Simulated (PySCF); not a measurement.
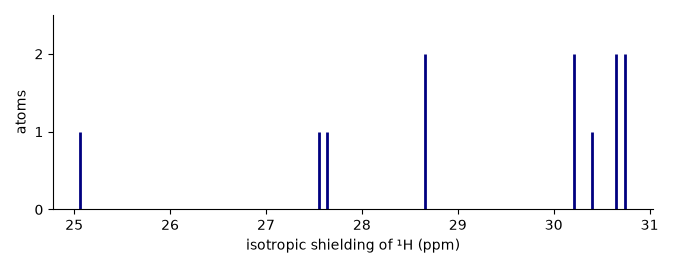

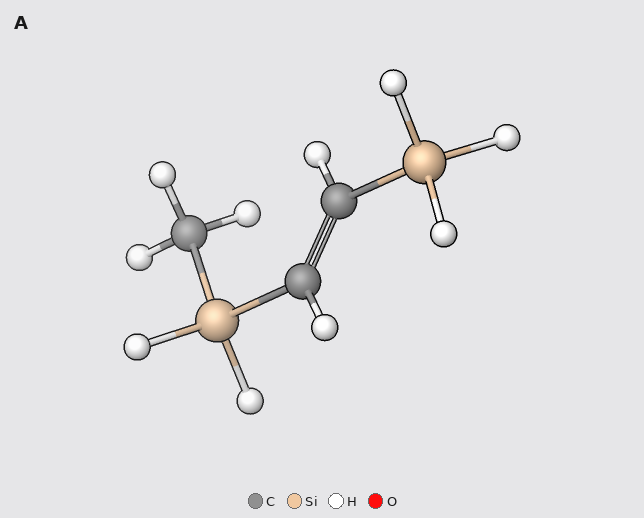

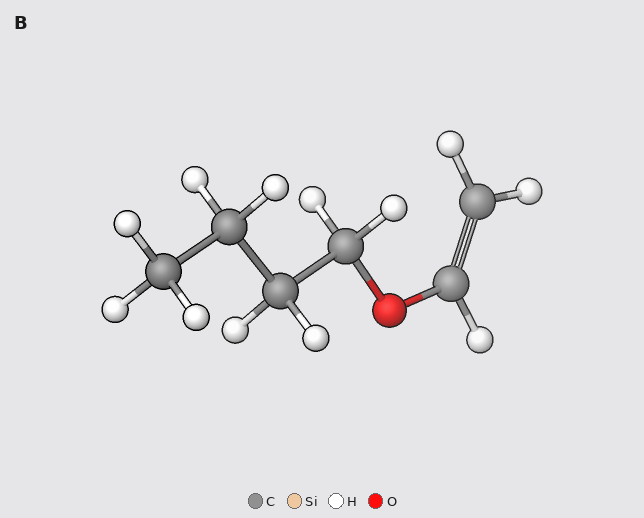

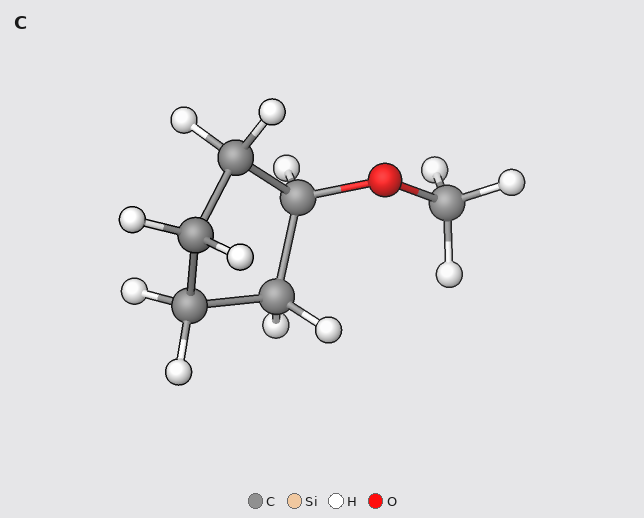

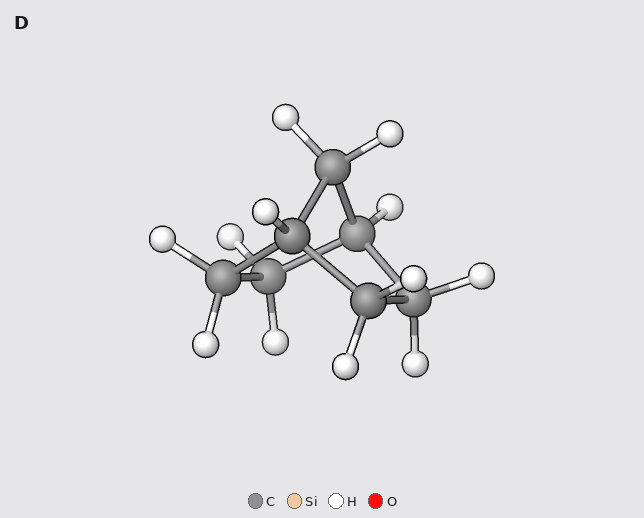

The sticks are computed shieldings of one of the molecules, for one fixed geometry (PBE0-D3(BJ)/def2-SVP) with near-equal lines merged to their mean. Low shielding means a high chemical shift. Method: GIAO HF/pcSseg-1 NMR shielding, non-relativistic, gas phase (PySCF 2.14.0).

Match the spectrum to a structure.

Answer. B, `C=COCCCC`. Its 12 H atoms give lines at 25.07, 27.55, 27.64, 28.66 (2 atoms), 30.21 (2 atoms), 30.40, 30.65 (2 atoms), 30.75 (2 atoms) ppm.

Run times: 4 timed runs behind this (HF/pcSseg-1 NMR shielding; inputs of 15 to 19 atoms) took 6 to 13 s of wall time each, on one thread (processor not recorded).
